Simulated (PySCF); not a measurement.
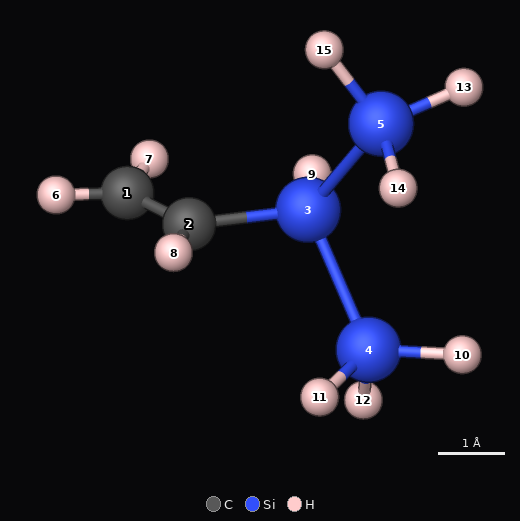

Fig. 1: The structure as given in the input (ball-and-stick view, seen at a tilt; atoms are numbered from 1 in the order of the input).

## Run report: C2H10Si3, NMR shielding calculation

System: C2H10Si3, SMILES C=C[SiH]([SiH3])[SiH3].
Method: GIAO PBE0/pcSseg-1 NMR shielding, non-relativistic, gas phase (PySCF 2.14.0).

The geometry comes from this level: GFN2-xTB, MD frame at 625 fs, 200 K. It belongs to a series of runs on one base structure; here: MD frame at 625 fs, 200 K. Figures and captions count atoms from 1; the log counts them from 0 in places.

### The input
```
{"job": {"kind": "nmr", "xc": "PBE0", "basis": "pcSseg-1", "pop": false}, "charge": 0, "multiplicity": 1}
C     -2.200500    -1.542000    -0.296700
C     -1.373700    -0.727500     0.363600
Si    -0.330400     0.543300    -0.522700
Si     1.852400     0.178000     0.207700
Si    -0.885300     2.767100     0.073000
H     -2.902800    -2.251200     0.191100
H     -2.242800    -1.413800    -1.335300
H     -1.347600    -0.700000     1.414800
H     -0.484600     0.244600    -1.970800
H      2.754700     1.358800     0.203000
H      1.766500    -0.284000     1.571800
H      2.590200    -0.847100    -0.562100
H     -0.447300     3.811700    -0.798600
H     -0.148400     2.945300     1.350200
H     -2.363000     2.922100     0.242300
```

The first line tells a small driver script what to run in PySCF; the rest is the geometry in Å.

Hardware: 1 CPU thread, shared host.

Run as:
```bash
OMP_NUM_THREADS=1 python <driver script> task.json out
```

### Log
```
coarse grid: 13248 points
cycle   1  E = -950.0942512577  dE =  3.502e-03  |g| = 3.036e-01  |ddm| = 3.365e+00
cycle   2  E = -950.0878677768  dE =  6.383e-03  |g| = 3.359e-01  |ddm| = 6.008e-01
cycle   3  E = -950.1192163627  dE = -3.135e-02  |g| = 3.327e-02  |ddm| = 3.730e-01
cycle   4  E = -950.1193804830  dE = -1.641e-04  |g| = 2.453e-02  |ddm| = 5.162e-02
cycle   5  E = -950.1195356389  dE = -1.552e-04  |g| = 5.201e-03  |ddm| = 2.404e-02
cycle   6  E = -950.1195435854  dE = -7.947e-06  |g| = 7.639e-04  |ddm| = 7.101e-03
final grid: 111920 points
cycle   7  E = -950.1471214426  dE = -1.535e-05  |g| = 5.088e-03  |ddm| = 1.586e-02
cycle   8  E = -950.1471191991  dE =  2.244e-06  |g| = 5.660e-03  |ddm| = 1.069e-02
cycle   9  E = -950.1471282334  dE = -9.034e-06  |g| = 4.160e-04  |ddm| = 6.070e-03
cycle  10  E = -950.1471282673  dE = -3.389e-08  |g| = 1.773e-04  |ddm| = 5.583e-04
cycle  11  E = -950.1471282748  dE = -7.514e-09  |g| = 5.044e-05  |ddm| = 1.539e-04
cycle  12  E = -950.1471282755  dE = -6.864e-10  |g| = 9.831e-06  |ddm| = 6.917e-05
```

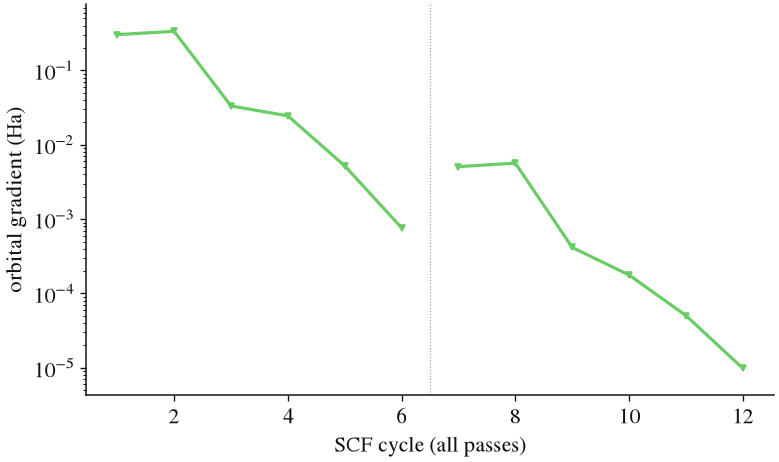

Fig. 2: Convergence of the self-consistent field: orbital gradient against the SCF cycle. The dotted line marks the change from a coarse to the final integration grid. The first 6 cycles use a coarse grid, the final grid takes over at cycle 7, and the field converges after 12 cycles in all.

```
converged SCF energy = -950.1471282755

GIAO shielding tensors (ppm)
atom      isotropic    diamagn.    paramagn.     s11        s22        s33       span
  0 C       40.118     253.884    -213.765    -88.669     51.931    157.094    245.763
  1 C       45.418     262.231    -216.813    -72.543     30.926    177.871    250.414
  2 Si     424.319     882.675    -458.356    377.418    404.718    490.820    113.401
  3 Si     461.801     881.044    -419.243    439.562    464.687    481.155     41.593
  4 Si     458.578     880.386    -421.808    434.713    453.859    487.162     52.449
  5 H       24.667      28.122      -3.455     21.121     24.093     28.789      7.668
  6 H       25.560      32.699      -7.139     20.521     24.923     31.236     10.716
  7 H       25.796      34.132      -8.336     22.404     25.933     29.050      6.646
  8 H       27.321      30.980      -3.659     24.566     25.553     31.843      7.277
  9 H       28.096      29.485      -1.390     24.565     26.271     33.451      8.887
 10 H       28.544      30.668      -2.125     25.170     26.754     33.706      8.536
 11 H       27.941      29.506      -1.564     24.481     25.626     33.717      9.236
 12 H       28.601      29.645      -1.045     25.421     26.096     34.286      8.865
 13 H       27.869      29.274      -1.404     24.385     26.821     32.402      8.017
 14 H       27.718      28.511      -0.793     24.240     25.681     33.233      8.993
```

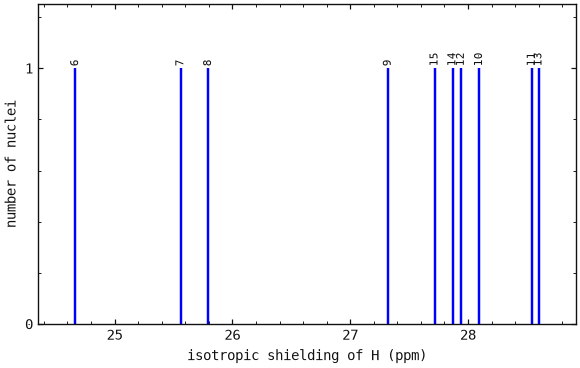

Fig. 3: Isotropic shieldings of the hydrogen nuclei in this fixed geometry, labelled by atom number; shielding grows to the right, so chemical shift grows to the left. The least shielded is H6 (24.7 ppm), the most shielded H13 (28.6 ppm).

### Key numbers

- outcome: converged
- total energy: −950.147128 hartree
- HOMO: −7.45 eV
- LUMO: −0.83 eV
- dipole moment: 1.02 D
- isotropic shielding, C: 40.1 to 45.4 ppm
- isotropic shielding, Si: 424.3 to 461.8 ppm
- isotropic shielding, H: 24.7 to 28.6 ppm
- wall time: 38 s
- peak memory: 0.77 GiB

Hardware used: one thread of Intel Xeon at 2.5 GHz. The machine was shared with other jobs.
